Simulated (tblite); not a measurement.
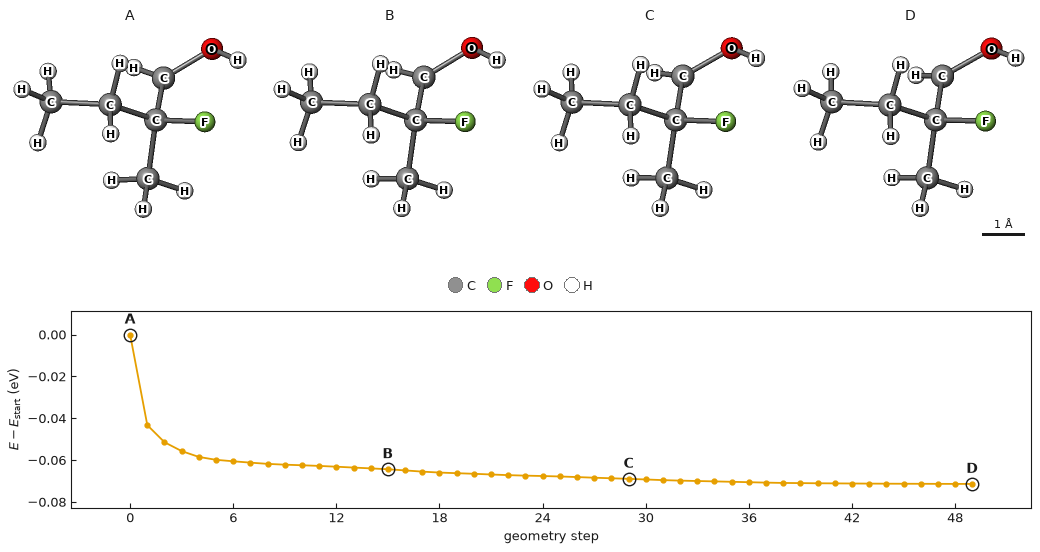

Frames of a relaxation of C$_{5}$H$_{10}$FO (multiplicity 2), marked on the history of the run. The picture is a ball-and-stick view, seen at a tilt.

The calculation used GFN2-xTB geometry optimisation, gas phase in tblite 0.8.0. 

What happens along the run?

Answer. The energy falls by 0.071 eV in 49 geometry steps. An H atom moves most after the best rigid fit: 0.21 Å. Largest moves by element: H 0.21 Å, C 0.06 Å, O 0.04 Å, F 0.03 Å. Near-neighbour distances that change, for instance: C–F 1.385 → 1.408 Å, C–C 1.519 → 1.542 Å, C–H 1.112 → 1.092 Å, H–O 0.983 → 0.968 Å. Bond angles that change, for instance: C–C–H 126.4° → 121.2°, H–C–H 104.6° → 107.8°, H–C–H 106.5° → 108.9°. From step 0 to 15: an H atom moves most (0.06 Å), energy −0.064 eV. From step 15 to 29: an H atom moves most (0.09 Å), energy −0.005 eV. From step 29 to 49: an H atom moves most (0.08 Å), energy −0.002 eV.

Time and hardware: the GFN2-xTB geometry optimisation behind this (17 atoms in its input) took 0.25 s on one thread of Arm Neoverse V1, with a peak memory of 0.18 GiB. The host was shared with other jobs.
